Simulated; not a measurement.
# HF/cc-pVTZ run of LiCl (SMILES [Li][Cl])

Aim: the electronic atomisation energy of LiCl at HF/cc-pVTZ, from 3 runs. 

Program for the calculation: unnamed code.

34 further runs of the same task are left out: 34 set aside as unsound or not needed.

### 1 The structure to begin with

The species is LiCl (2 atoms), meant as a singlet with charge 0. As SMILES, `[Li][Cl]`. The coordinates come from a PBE0-D4/def2-TZVP relaxation.

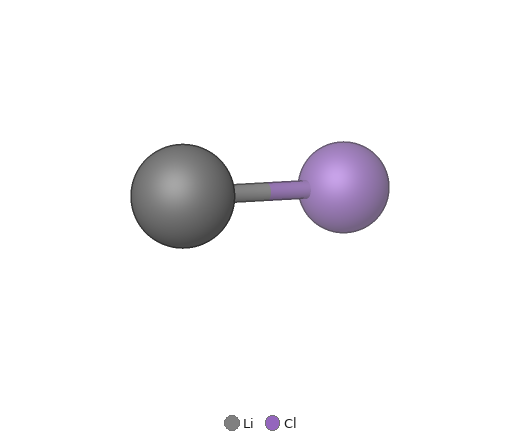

Viewed from a chosen angle; lithium grey, chlorine purple.

### 2 A single-point energy at HF/cc-pVTZ

molecule.yaml reads:

```yaml
crystal:
  periodic: [false, false, false]
  atoms:
    - {symbol: Li, position_ang: [0.857060, -0.306110, 0.430800]}
    - {symbol: Cl, position_ang: [-0.857060, 0.306110, -0.430800]}
basis:
  gaussian:
    orbitals: cc-pVTZ
accuracy: high
output: {orbitals: {seedname: orbitals}}
hamiltonian:
  xc: hf
```

Command:

```console
$ dft run molecule.yaml --threads 1 --pin off --max-ram 3480MiB --events-out events.jsonl --progress --plain --runs-dir runs
```

The program printed:

```text
Warning: RAYON_NUM_THREADS=1 ignored (pool sized by the plan → 1); use --threads N
Functional definition: HF
  name "HF"
  exchange = exact_x
  correlation = 0
846 factors; integrals over basis functions are off by at most 3.9e-9 eV
mean field evaluation 1: about -12708.2992 eV, gradient 1.6e1 eV
mean field evaluation 2: about -12708.3019 eV, gradient 1.6e1 eV
mean field evaluation 4: about -12709.1053 eV, gradient 5.6e-1 eV
mean field evaluation 8: about -12709.1071 eV, gradient 7.8e-4 eV
mean field -12709.10705977 eV, -467.0510699043 hartree, gradient 2.4e-8 eV, S^2 0.000000; 0 other end points of the search recorded, 0 dependent functions left out
reference -12709.10705977 eV, -467.0510699043 hartree; 10, 10 occupied and 54, 54 virtual orbitals, 846 factors
Total energy: -12709.10705977 eV, -467.0510699043 hartree
```

Run time: 0.59 s. Hardware: 1 thread of Arm Neoverse V1, shared host; peak memory 0.09 GiB.

### 3 The Cl atom

molecule.yaml reads:

```yaml
crystal:
  periodic: [false, false, false]
  atoms:
    - symbol: Cl
      position_ang: [0.000000, 0.000000, 0.000000]
basis:
  gaussian: {orbitals: cc-pVTZ}
magnetization: {spin_polarized: true, initial_magnetization: 1}
hamiltonian: {xc: hf}
accuracy: high
```

Run the same way, it converges to -459.48543 Eh (log not shown).

### 4 The Li atom, same level

job.yaml reads:

```yaml
crystal:
  periodic: [false, false, false]
  atoms:
    - symbol: Li
      position_ang: [0.000000, 0.000000, 0.000000]
basis:
  gaussian:
    orbitals: cc-pVTZ
total_charge: 0
magnetization:
  spin_polarized: true
  initial_magnetization: 1
hamiltonian:
  xc: hf
accuracy: high
```

Run the same way, it converges to -7.43270 Eh (log not shown).

### 5 Outcome

At HF/cc-pVTZ:

| quantity | value |
| --- | --- |
| molecule: total energy | -467.05107 Eh |
| molecule: HOMO energy | -10.32 eV |
| molecule: LUMO energy | -0.26 eV |
| molecule: HOMO–LUMO gap | 10.05 eV |
| Cl atom: total energy | -459.48543 Eh |
| Cl atom: ⟨S²⟩ | 0.759 |
| Li atom: total energy | -7.43270 Eh |
| Li atom: ⟨S²⟩ | 0.750 |
| electronic atomisation energy | 3.617 eV |

Taking the molecule apart into free atoms costs 3.62 eV (349 kJ/mol), before zero-point energy and without spin-orbit coupling. Hartree–Fock lacks the correlation of the bonding pairs, which as a rule makes this value much too low; in minimal bases other errors can mask that.
